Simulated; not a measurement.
**C$_{3}$H$_{7}$BrSi (SMILES [SiH3]C1(Br)CC1): density, localisation and related maps**

```yaml
atoms:
  - { symbol: C, position_ang: [0.7071, 0.2777, -0.3965] }
  - { symbol: C, position_ang: [1.0641, -0.8184, 0.5849] }
  - { symbol: C, position_ang: [0.5799, -1.1766, -0.7975] }
  - { symbol: Br, position_ang: [2.1887, 1.2876, -1.1773] }
  - { symbol: Si, position_ang: [-0.8037, 1.3807, -0.1534] }
  - { symbol: H, position_ang: [-1.2690, 1.9268, -1.4728] }
  - { symbol: H, position_ang: [-1.8944, 0.5311, 0.4495] }
  - { symbol: H, position_ang: [-0.4797, 2.5121, 0.7797] }
  - { symbol: H, position_ang: [2.1328, -0.9629, 0.8062] }
  - { symbol: H, position_ang: [0.3959, -0.9713, 1.4490] }
  - { symbol: H, position_ang: [1.3200, -1.5643, -1.5144] }
  - { symbol: H, position_ang: [-0.4359, -1.5867, -0.9258] }
```

Geometry: PBE-D3(BJ)/def2-SVP.

Computed with an electronic-structure code, isolated molecule in a Gaussian basis; Kohn-Sham density functional theory, functional PBE0.

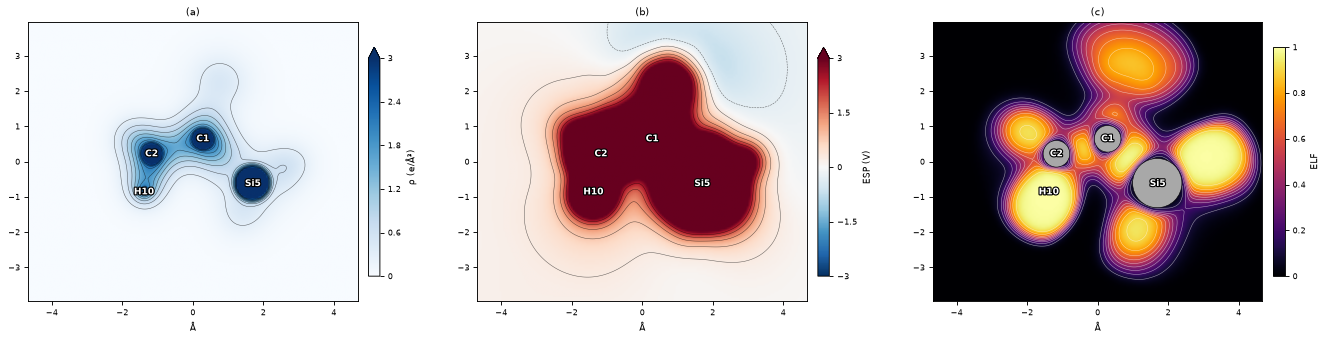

Figure 1. (a) total electron density; (b) molecular electrostatic potential; (c) electron localisation function on the plane of atoms C2, C1 and Si5. Grey discs cover the atomic cores in the ELF map.

### Describe what can be read from this map.

Atoms in the plane: C, Si and H. C–C (1.51 Å): ρ is about 1.6 e/Å³ halfway; the ELF peaks at about 0.90 between the atoms: localised, covalent bonding. C–Si (1.89 Å): ρ is about 0.94 e/Å³ halfway; the ELF peaks at about 0.95 between the atoms; a covalent bond. C–H (1.10 Å): ρ is about 1.9 e/Å³ halfway; the ELF climbs to about 1 towards the hydrogen, as it does in any bond to H: an ordinary covalent bond to hydrogen. The ELF also peaks beside Br4, away from the bonds: lone-pair regions. In this plane, outside the dense part of the molecule, the potential is most negative (−0.7 V) near Br4, which lies off the plane.

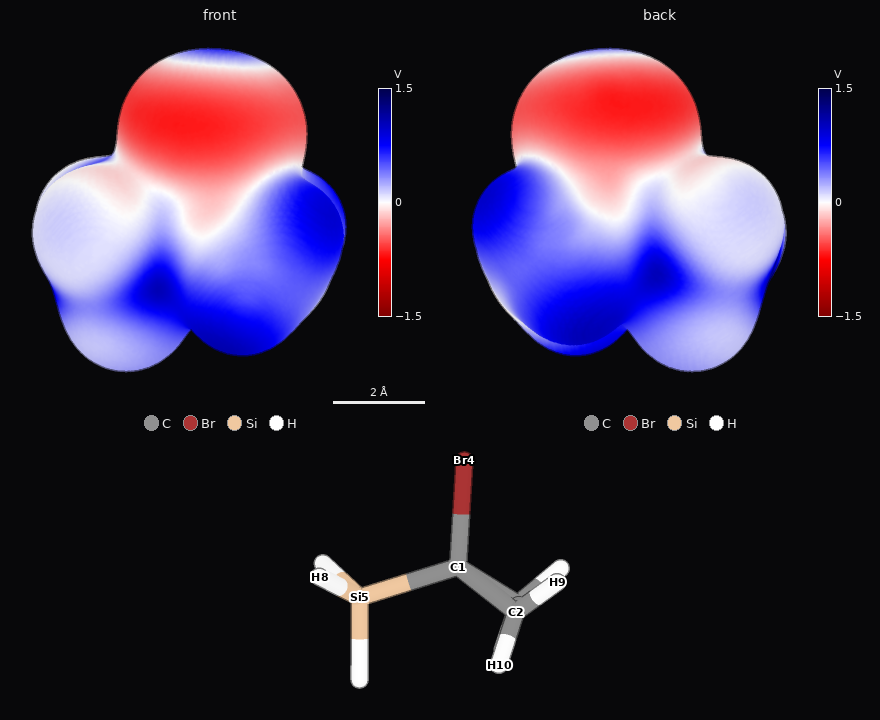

Figure 2. The electrostatic potential painted on the density surface at 0.002 e/bohr³, seen from the front and from behind; red is negative and blue positive. The bare structure is drawn below in the same view.

### Where is the surface potential most negative and most positive?

The most negative region (about −0.7 V, or −16 kcal/mol for a unit charge) lies over Br4, the most positive (about +1.1 V, or +25 kcal/mol for a unit charge) over Si5, H10 and H12. Br4 shows a σ-hole: about +0.6 V, or +14 kcal/mol for a unit charge at the tip opposite its bond, against about −0.6 V, or −14 kcal/mol for a unit charge on its flanks.

### What dipole moment does the calculation give?

Its dipole moment is 1.85 D.

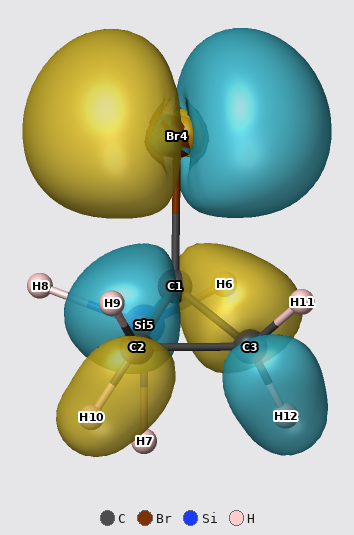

Figure 3. One frontier orbital at ±0.08 Å⁻³ᐟ² (yellow and cyan are the two phases), seen at an oblique angle.

### Which orbital is it: HOMO or LUMO?

The HOMO, at −7.70 eV. Its weight (Hirshfeld) is mainly on Br4 (about 70 %), C1 (about 10 %), C2 (about 5 %) and C3 (about 5 %); largely a lone pair of Br4.

Cost: the run behind this (12 atoms in its input) took 12 s of wall time on 2 threads of Intel Xeon Platinum 8259CL (Skylake/Cascade Lake). Command: `dft run input.yaml --threads 2 --pin off --max-ram 5220MiB --events-out events.jsonl --progress --plain --runs-dir runs`. The host was shared, so the time is rough. The program was a development build.
